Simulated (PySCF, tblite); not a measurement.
# C₃H₂F₄: bond homolysis, part 2 of 3

tblite 0.8.0 and PySCF 2.14.0. Atoms count from 0. The steps go on from the part before.

## 11. Optimising the geometry at PBE0-D3(BJ)/def2-SVP

This step treats CF3 radical, labelled `F[C](F)F` (the label fixes atoms and charge, not where charge and spin sit).

The job: settings as JSON, then the geometry in Å.

```
{"job": {"xc": "PBE0", "basis": "def2-SVP", "d3": "d3bj", "grid": 1, "kind": "geom"}, "charge": 0, "multiplicity": 2}
C     -1.127071     0.184380    -0.264638
F     -1.959830    -0.113316     0.715583
F     -1.357475     1.383697    -0.765985
F     -1.102433    -0.748909    -1.198012
```

What it wrote:

```text
step   0  E = -336.98250666  max force = 0.011362
step   1  E = -336.98286934  max force = 0.006985
step   2  E = -336.98297742  max force = 0.001768
step   3  E = -336.98300087  max force = 0.000314
step   4  E = -336.98300116  max force = 0.000151
optimisation converged
```

Run time: 5.9 s. Hardware: 1 thread of Arm Neoverse V1, shared host.

Along the way:

```csv
step,energy from step 0 (eV),largest force component (eV/Å)
0,0.0000,0.5843
1,-0.0099,0.3592
2,-0.0128,0.0909
3,-0.0134,0.0161
4,-0.0135,0.0078
```

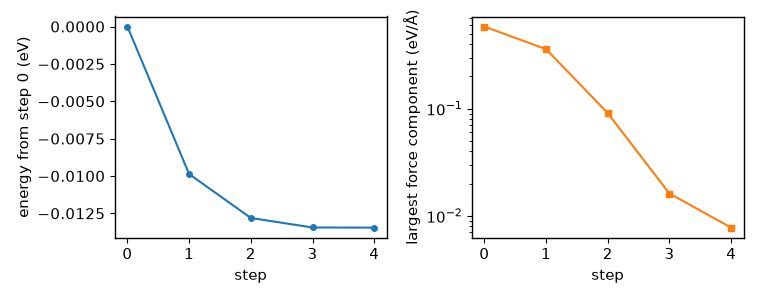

Energy and largest force along the relaxation.

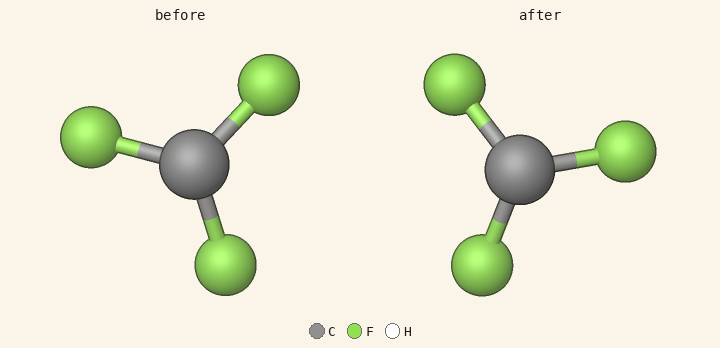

The geometry before (left) and after (right).

Close pairs (by a distance rule), those that changed most:

```csv
bond,before (Å),after (Å),change (Å)
C0–F3,1.320,1.311,-0.010
C0–F2,1.320,1.311,-0.010
C0–F1,1.320,1.311,-0.009
```

Final coordinates:

```csv
atom,x (Å),y (Å),z (Å)
C0,-1.11602,0.18044,-0.26365
F1,-1.08656,0.89687,-1.36099
F2,-1.41796,-1.06989,-0.51511
F3,-1.92625,0.69846,0.62670
```

```csv
at the end point,value
point group (found at 0.08 Å tolerance),C3v
"rotational constants (GHz, main isotopes)","10.971, 10.955, 5.669"
dipole moment (D),0.23
⟨S²⟩,0.752
```

## 12. Single point (C₂H₂F radical): M06-2X/def2-TZVP

Geometry: PBE0-D3(BJ)/def2-SVP.

The job: settings as JSON, then the geometry in Å.

```
{"job": {"kind": "sp", "xc": "M06-2X", "basis": "def2-TZVP", "grid": 3}, "charge": 0, "multiplicity": 2}
C      1.383060    -0.328245    -0.122971
C      0.358570     0.184068     0.528855
F      0.242913     0.550809     1.768938
H      1.288024    -0.577178    -1.180458
H      2.336892    -0.509735     0.387385
```

What it wrote:

```text
coarse grid: 20608 points
cycle   1  E = -177.0975382694  dE =  3.838e-01  |g| = 3.043e-01  |ddm| = 1.345e+00
cycle   2  E = -177.0959914441  dE =  1.547e-03  |g| = 3.361e-01  |ddm| = 4.232e-01
cycle   3  E = -177.1386335525  dE = -4.264e-02  |g| = 3.735e-02  |ddm| = 1.791e-01
cycle   4  E = -177.1397970740  dE = -1.164e-03  |g| = 1.337e-02  |ddm| = 5.500e-02
cycle   5  E = -177.1400728707  dE = -2.758e-04  |g| = 8.660e-03  |ddm| = 2.430e-02
cycle   6  E = -177.1401473195  dE = -7.445e-05  |g| = 4.143e-03  |ddm| = 1.168e-02
cycle   7  E = -177.1401821169  dE = -3.480e-05  |g| = 1.388e-03  |ddm| = 9.376e-03
cycle   8  E = -177.1401884789  dE = -6.362e-06  |g| = 6.855e-04  |ddm| = 3.745e-03
final grid: 62120 points
cycle   9  E = -177.1406382092  dE = -4.712e-06  |g| = 9.868e-04  |ddm| = 6.322e-03
cycle  10  E = -177.1406388207  dE = -6.115e-07  |g| = 8.150e-04  |ddm| = 1.356e-03
cycle  11  E = -177.1406391445  dE = -3.238e-07  |g| = 2.685e-04  |ddm| = 4.966e-04
cycle  12  E = -177.1406393203  dE = -1.758e-07  |g| = 1.739e-04  |ddm| = 5.449e-04
cycle  13  E = -177.1406394002  dE = -7.987e-08  |g| = 6.117e-05  |ddm| = 4.192e-04
cycle  14  E = -177.1406394182  dE = -1.801e-08  |g| = 2.054e-05  |ddm| = 2.873e-04
cycle  15  E = -177.1406394186  dE = -3.824e-10  |g| = 1.040e-05  |ddm| = 3.068e-05
converged SCF energy = -177.1406394186
```

It took 8.6 s on 1 thread of Arm Neoverse V1, shared host.

## 13. Single point (CF3 radical): M06-2X/def2-TZVP

Geometry: PBE0-D3(BJ)/def2-SVP.

The job: settings as JSON, then the geometry in Å.

```
{"job": {"kind": "sp", "xc": "M06-2X", "basis": "def2-TZVP", "grid": 3}, "charge": 0, "multiplicity": 2}
C     -1.116019     0.180436    -0.263645
F     -1.086560     0.896866    -1.360986
F     -1.417962    -1.069887    -0.515108
F     -1.926252     0.698458     0.626699
```

What it wrote:

```text
coarse grid: 21080 points
cycle   1  E = -337.4775858396  dE =  7.270e-01  |g| = 5.739e-01  |ddm| = 1.449e+00
cycle   2  E = -337.4611094892  dE =  1.648e-02  |g| = 6.804e-01  |ddm| = 7.484e-01
cycle   3  E = -337.5980775395  dE = -1.370e-01  |g| = 4.782e-02  |ddm| = 2.758e-01
cycle   4  E = -337.5990564432  dE = -9.789e-04  |g| = 1.509e-02  |ddm| = 4.228e-02
cycle   5  E = -337.5992890341  dE = -2.326e-04  |g| = 4.084e-03  |ddm| = 3.694e-02
cycle   6  E = -337.5993165773  dE = -2.754e-05  |g| = 1.110e-03  |ddm| = 1.169e-02
cycle   7  E = -337.5993182632  dE = -1.686e-06  |g| = 2.884e-04  |ddm| = 2.374e-03
final grid: 56904 points
cycle   8  E = -337.5998476118  dE = -3.966e-06  |g| = 1.302e-03  |ddm| = 3.910e-03
cycle   9  E = -337.5998477738  dE = -1.620e-07  |g| = 1.130e-03  |ddm| = 1.104e-03
cycle  10  E = -337.5998480843  dE = -3.105e-07  |g| = 1.781e-04  |ddm| = 4.291e-04
cycle  11  E = -337.5998480975  dE = -1.316e-08  |g| = 5.783e-05  |ddm| = 1.186e-04
cycle  12  E = -337.5998481002  dE = -2.687e-09  |g| = 1.704e-05  |ddm| = 6.416e-05
converged SCF energy = -337.5998481002
```

Wall time 8.1 s (1 thread of Arm Neoverse V1, shared host).

## 14. Relaxing the molecule with GFN2-xTB

This step treats C₃H₂F₃ radical, labelled `C=C(F)[C](F)F` (the label fixes atoms and charge, not where charge and spin sit).

The job: settings as JSON, then the geometry in Å.

```
{"job": {"kind": "relax", "xc": "GFN2-xTB", "basis": "xTB"}, "charge": 0, "multiplicity": 2}
C      1.362000    -0.508100     0.008100
C      0.307400     0.265600     0.341100
F      0.406800     1.183000     1.306000
C     -1.067100     0.201800    -0.250300
F     -1.409700     1.354100    -0.754700
F     -1.140400    -0.744900    -1.186500
H      1.225800    -1.247800    -0.776200
H      2.324600    -0.368600     0.507200
```

What it wrote:

```text
step      E/eV     max force
  0    -585.70581    2.932
  1    -585.83721    1.699
  2    -585.92178    1.425
  3    -585.98020    0.977
  4    -586.01904    0.568
  5    -586.05260    0.551
  6    -586.08384    0.542
  7    -586.10516    0.466
  8    -586.13384    0.476
  9    -586.16318    0.513
 10    -586.18389    0.639
 11    -586.20223    0.594
 12    -586.22574    0.553
 13    -586.25305    0.292
 14    -586.26367    0.296
 15    -586.27114    0.272
 16    -586.27843    0.252
 17    -586.28424    0.171
 18    -586.28766    0.152
 19    -586.28916    0.124
 20    -586.29043    0.120
 21    -586.29194    0.126
 22    -586.29320    0.111
 23    -586.29411    0.101
 24    -586.29503    0.116
 25    -586.29636    0.139
 26    -586.29813    0.139
 27    -586.29959    0.093
 28    -586.30020    0.041
 29    -586.30033    0.031
 30    -586.30039    0.027
 31    -586.30045    0.020
 32    -586.30048    0.014
 33    -586.30050    0.010
```

Relaxation path: (not every step is listed)

```csv
step,energy from step 0 (eV),largest force (eV/Å)
0,0.0000,2.9317
1,-0.1314,1.6990
2,-0.2160,1.4247
3,-0.2744,0.9767
4,-0.3132,0.5678
5,-0.3468,0.5507
6,-0.3780,0.5424
7,-0.3993,0.4660
8,-0.4280,0.4756
10,-0.4781,0.6393
12,-0.5199,0.5534
14,-0.5579,0.2965
16,-0.5726,0.2515
18,-0.5818,0.1522
20,-0.5846,0.1199
22,-0.5874,0.1106
24,-0.5892,0.1157
26,-0.5923,0.1391
28,-0.5944,0.0414
29,-0.5945,0.0314
30,-0.5946,0.0267
31,-0.5946,0.0204
32,-0.5947,0.0141
33,-0.5947,0.0100
```

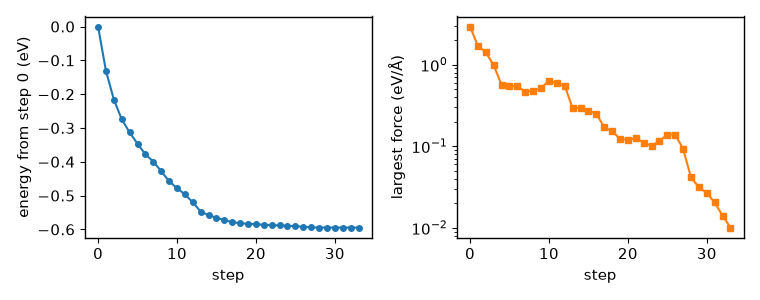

Energy and force, step by step.

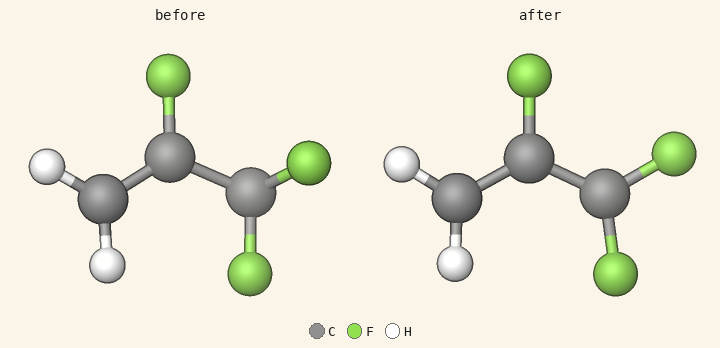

The geometry before (left) and after (right).

Close pairs (by a distance rule), those that changed most:

```csv
bond,before (Å),after (Å),change (Å)
C1–C3,1.498,1.384,-0.114
C0–H7,1.093,1.072,-0.021
C3–F4,1.304,1.321,+0.017
C0–H6,1.087,1.072,-0.015
C0–C1,1.350,1.364,+0.015
C1–F2,1.335,1.349,+0.013
C3–F5,1.333,1.326,-0.007
```

The final coordinates are the input of the step that follows.

## 15. Vibrational analysis with GFN2-xTB

The job: settings as JSON, then the geometry in Å.

```
{"job": {"kind": "ir", "xc": "GFN2-xTB", "basis": "xTB"}, "charge": 0, "multiplicity": 2}
C      1.377978    -0.574501     0.065794
C      0.359551     0.321585     0.211032
F      0.493097     1.323155     1.104194
C     -0.838675     0.317420    -0.481149
F     -1.812923     1.196729    -0.329200
F     -1.135456    -0.596097    -1.395749
H      1.299172    -1.379228    -0.637505
H      2.266761    -0.473900     0.657182
```

What it wrote:

```text
mode    cm-1     km/mol
  1     132.0      1.76
  2     179.6      3.40
  3     271.2     11.24
  4     338.7      2.47
  5     455.1      4.89
  6     482.9      1.47
  7     507.2      7.33
  8     566.3      3.66
  9     746.8     56.47
 10     770.7     32.07
 11     913.8     21.12
 12    1127.2    200.30
 13    1239.8    216.68
 14    1322.2     17.30
 15    1465.5     65.19
 16    1521.1    120.75
 17    3151.8      6.30
 18    3202.1      0.89
ZPE 110.020  H(298)-E 128.562  G(298)-E 30.106 kJ/mol  S 330.22 J/(mol K)
```

The strongest bands and the atoms that carry them (share of the mass-weighted mode):

```csv
cm⁻¹,km/mol,atoms
747,56.5,"H7 40 %, H6 36 %, C0 23 %"
771,32.1,"F4 29 %, F5 20 %, C0 18 %, F2 11 %"
914,21.1,"H6 32 %, F2 23 %, C0 22 %, H7 18 %"
1127,200.3,"C1 36 %, C3 17 %, H7 12 %, F2 10 %"
1240,216.7,"C3 72 %, F5 14 %, F4 13 %"
1322,17.3,"H6 40 %, H7 34 %, C1 22 %"
1466,65.2,"C0 39 %, C1 38 %, H7 10 %"
1521,120.8,"C3 56 %, C1 36 %"
```

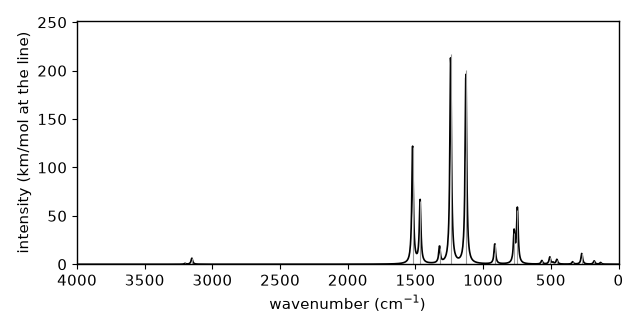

The infrared spectrum from these modes, unscaled. Lines are broadened to a width of 14 cm⁻¹ (Lorentzian).

## 16. Optimising the geometry at PBE0-D3(BJ)/def2-SVP

This step treats C₃H₂F₃ radical, labelled `C=C(F)[C](F)F` (the label fixes atoms and charge, not where charge and spin sit).

Settings changed since step 15:

```diff
@@ -1,2 +1,2 @@
-{"job": {"kind": "ir", "xc": "GFN2-xTB", "basis": "xTB"}, "charge": 0, "multiplicity": 2}
+{"job": {"xc": "PBE0", "basis": "def2-SVP", "d3": "d3bj", "grid": 1, "kind": "geom"}, "charge": 0, "multiplicity": 2}
 C      1.377978    -0.574501     0.065794
```

What it wrote:

```text
step   0  E = -414.23401444  max force = 0.021541
step   1  E = -414.23310504  max force = 0.010267
step   2  E = -414.23479344  max force = 0.006376
step   3  E = -414.23539129  max force = 0.004520
step   4  E = -414.23545274  max force = 0.001704
step   5  E = -414.23547171  max force = 0.000796
step   6  E = -414.23547488  max force = 0.000421
step   7  E = -414.23548155  max force = 0.000192
optimisation converged
```

Wall time 34 s (1 thread of Arm Neoverse V1, shared host).

Along the way: (the energy doesn't fall at every step)

```csv
step,energy from step 0 (eV),largest force component (eV/Å)
0,0.0000,1.1077
1,0.0247,0.5280
2,-0.0212,0.3279
3,-0.0375,0.2324
4,-0.0391,0.0876
5,-0.0397,0.0409
6,-0.0397,0.0216
7,-0.0399,0.0099
```

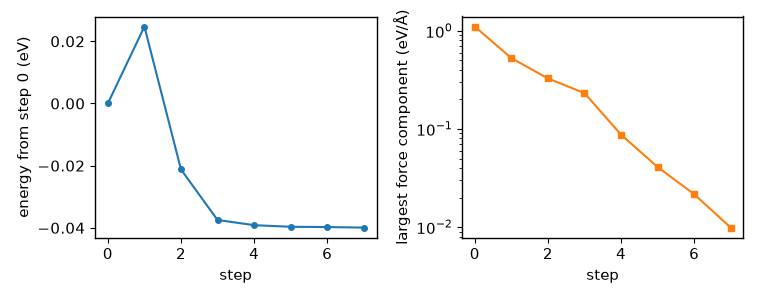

Energy and force, step by step.

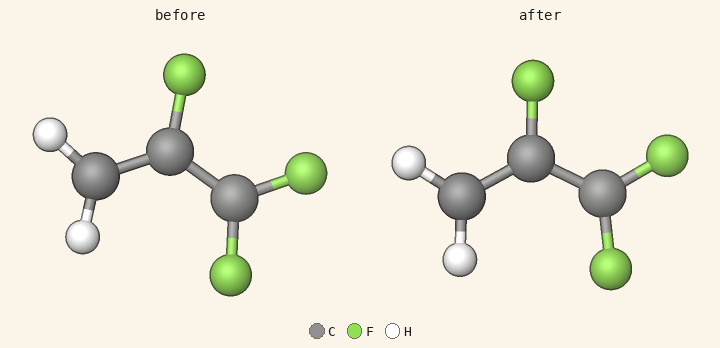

The geometry before (left) and after (right).

Distances of close pairs at the start and the end, largest changes first:

```csv
bond,before (Å),after (Å),change (Å)
C3–F5,1.326,1.308,-0.018
C0–H7,1.072,1.089,+0.017
C0–H6,1.072,1.089,+0.017
C3–F4,1.321,1.304,-0.017
C1–F2,1.349,1.335,-0.014
C0–C1,1.364,1.375,+0.010
C1–C3,1.384,1.387,+0.003
```

The next job starts from the end point, and lists it.

```csv
at the end point,value
point group (found at 0.08 Å tolerance),Cs
"rotational constants (GHz, main isotopes)","5.422, 3.355, 2.073"
dipole moment (D),1.14
⟨S²⟩,0.785
```

## 17. Single point (C3H2F3 radical, C=C(F)[C](F)F): M06-2X/def2-TZVP

Geometry: PBE0-D3(BJ)/def2-SVP.

The job: settings as JSON, then the geometry in Å.

```
{"job": {"kind": "sp", "xc": "M06-2X", "basis": "def2-TZVP", "grid": 3}, "charge": 0, "multiplicity": 2}
C      1.298158    -0.723569    -0.089389
C      0.424748     0.292058     0.218963
F      0.756486     1.200683     1.138444
C     -0.825106     0.480460    -0.351445
F     -1.632702     1.455297    -0.037186
F     -1.304036    -0.320937    -1.268165
H      1.034813    -1.466700    -0.840203
H      2.257130    -0.780745     0.424501
```

What it wrote:

```text
coarse grid: 36384 points
cycle   1  E = -414.8554061038  dE =  1.158e+00  |g| = 5.725e-01  |ddm| = 1.808e+00
cycle   2  E = -414.7911027503  dE =  6.430e-02  |g| = 7.472e-01  |ddm| = 7.237e-01
cycle   3  E = -414.9858500805  dE = -1.947e-01  |g| = 3.418e-02  |ddm| = 3.837e-01
cycle   4  E = -414.9869716251  dE = -1.122e-03  |g| = 1.727e-02  |ddm| = 4.724e-02
cycle   5  E = -414.9873033136  dE = -3.317e-04  |g| = 8.103e-03  |ddm| = 2.481e-02
cycle   6  E = -414.9873999485  dE = -9.663e-05  |g| = 5.125e-03  |ddm| = 1.396e-02
cycle   7  E = -414.9874347648  dE = -3.482e-05  |g| = 1.634e-03  |ddm| = 1.094e-02
cycle   8  E = -414.9874374938  dE = -2.729e-06  |g| = 4.753e-04  |ddm| = 2.920e-03
final grid: 104760 points
cycle   9  E = -414.9882467272  dE = -8.511e-06  |g| = 1.513e-03  |ddm| = 1.508e-02
cycle  10  E = -414.9882469530  dE = -2.259e-07  |g| = 1.439e-03  |ddm| = 1.844e-03
cycle  11  E = -414.9882475390  dE = -5.860e-07  |g| = 1.940e-04  |ddm| = 7.799e-04
cycle  12  E = -414.9882475836  dE = -4.459e-08  |g| = 1.073e-04  |ddm| = 3.042e-04
cycle  13  E = -414.9882475979  dE = -1.435e-08  |g| = 4.830e-05  |ddm| = 1.445e-04
cycle  14  E = -414.9882476080  dE = -1.008e-08  |g| = 3.120e-05  |ddm| = 1.674e-04
cycle  15  E = -414.9882476117  dE = -3.728e-09  |g| = 1.195e-05  |ddm| = 1.226e-04
converged SCF energy = -414.9882476117
```

Wall time 33 s (1 thread of Arm Neoverse V1, shared host).

## 18. Optimising the geometry with GFN2-xTB

This step treats C3HF4 radical, labelled `[CH]=C(F)C(F)(F)F` (the label fixes atoms and charge, not where charge and spin sit).

The job: settings as JSON, then the geometry in Å.

```
{"job": {"kind": "relax", "xc": "GFN2-xTB", "basis": "xTB"}, "charge": 0, "multiplicity": 2}
C      1.362000    -0.508100     0.008100
C      0.307400     0.265600     0.341100
F      0.406800     1.183000     1.306000
C     -1.067100     0.201800    -0.250300
F     -1.970000    -0.109500     0.717500
F     -1.417500     1.356200    -0.774800
F     -1.129000    -0.737300    -1.188700
H      2.324600    -0.368600     0.507200
```

What it wrote:

```text
step      E/eV     max force
  0    -699.65885    3.133
  1    -699.75651    2.360
  2    -699.80378    0.626
  3    -699.81550    0.590
  4    -699.85603    0.552
  5    -699.86604    0.467
  6    -699.88002    0.312
  7    -699.88585    0.279
  8    -699.89402    0.244
  9    -699.90166    0.262
 10    -699.90865    0.207
 11    -699.91334    0.181
 12    -699.91670    0.200
 13    -699.91892    0.153
 14    -699.92011    0.094
 15    -699.92102    0.090
 16    -699.92226    0.125
 17    -699.92374    0.134
 18    -699.92480    0.098
 19    -699.92540    0.097
 20    -699.92571    0.056
 21    -699.92598    0.052
 22    -699.92617    0.052
 23    -699.92627    0.025
 24    -699.92629    0.009
```

The steps of the relaxation:

```csv
step,energy from step 0 (eV),largest force (eV/Å)
0,0.0000,3.1333
1,-0.0977,2.3601
2,-0.1449,0.6263
3,-0.1567,0.5901
4,-0.1972,0.5524
5,-0.2072,0.4666
6,-0.2212,0.3117
7,-0.2270,0.2791
8,-0.2352,0.2439
9,-0.2428,0.2615
10,-0.2498,0.2066
11,-0.2545,0.1810
12,-0.2578,0.2005
13,-0.2601,0.1529
14,-0.2613,0.0945
15,-0.2622,0.0898
16,-0.2634,0.1250
17,-0.2649,0.1336
18,-0.2659,0.0977
19,-0.2665,0.0965
20,-0.2669,0.0563
21,-0.2671,0.0516
22,-0.2673,0.0521
23,-0.2674,0.0252
24,-0.2674,0.0092
```

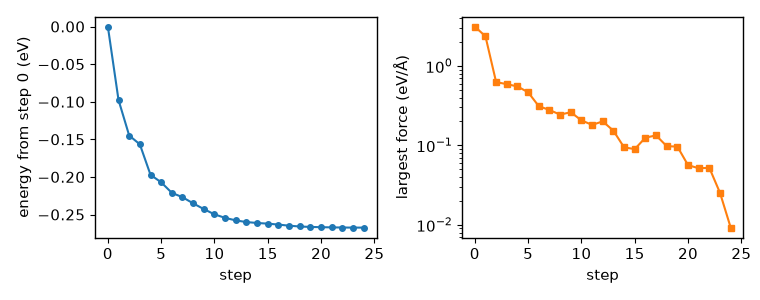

Energy and force, step by step.

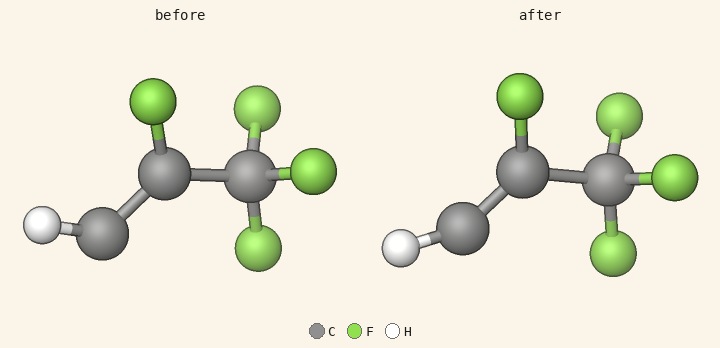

The geometry before (left) and after (right).

Close pairs (by a distance rule), those that changed most:

```csv
bond,before (Å),after (Å),change (Å)
C0–C1,1.350,1.287,-0.063
C0–H7,1.093,1.059,-0.034
C1–F2,1.335,1.365,+0.030
C1–C3,1.498,1.526,+0.028
C3–F4,1.360,1.336,-0.024
C3–F5,1.315,1.336,+0.020
C3–F6,1.329,1.335,+0.006
```

The next job starts from the end point, and lists it.

## 19. Infrared spectrum with GFN2-xTB

The job: settings as JSON, then the geometry in Å.

```
{"job": {"kind": "ir", "xc": "GFN2-xTB", "basis": "xTB"}, "charge": 0, "multiplicity": 2}
C      1.349063    -0.382652     0.120002
C      0.322453     0.329376     0.427526
F      0.293306     1.309965     1.376480
C     -1.049464     0.193067    -0.226861
F     -1.989036    -0.135355     0.663851
F     -1.433347     1.332517    -0.808346
F     -1.046070    -0.753266    -1.168088
H      2.370384    -0.610496     0.281333
```

What it wrote:

```text
mode    cm-1     km/mol
  1      26.3      1.65
  2     183.8      2.26
  3     207.1      1.41
  4     300.7      8.37
  5     377.1      1.65
  6     440.6     14.21
  7     462.1     41.33
  8     533.3      3.82
  9     580.9      4.02
 10     617.1     49.95
 11     678.8     23.66
 12     767.1      2.35
 13     956.5    112.60
 14    1072.6    347.15
 15    1095.0    322.80
 16    1149.2    200.21
 17    1720.7     29.46
 18    3267.7     27.27
ZPE 86.350  H(298)-E 107.163  G(298)-E 2.796 kJ/mol  S 350.05 J/(mol K)
```

The strongest bands and the atoms that carry them (share of the mass-weighted mode):

```csv
cm⁻¹,km/mol,atoms
462,41.3,"H7 38 %, C0 16 %, F4 12 %, F5 12 %"
617,50.0,"C0 23 %, H7 15 %, F6 12 %, C3 11 %"
956,112.6,"C1 55 %, F2 27 %"
1073,347.1,"C3 73 %, F4 13 %, F5 13 %"
1095,322.8,"C3 74 %, F6 15 %"
1149,200.2,"C3 69 %, C1 14 %"
1721,29.5,"C1 56 %, C0 39 %"
3268,27.3,H7 90 %
```

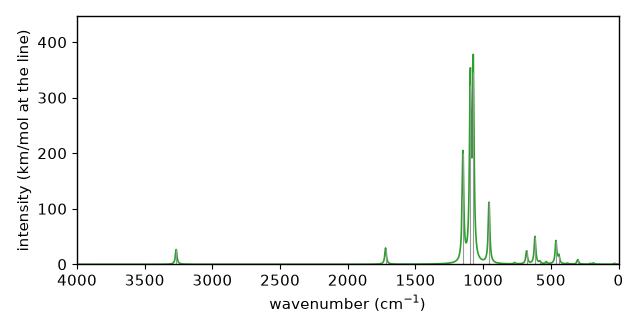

The infrared spectrum from these modes, unscaled. Lines are broadened to a width of 14 cm⁻¹ (Lorentzian).

(Continued in part 3 of 3.)
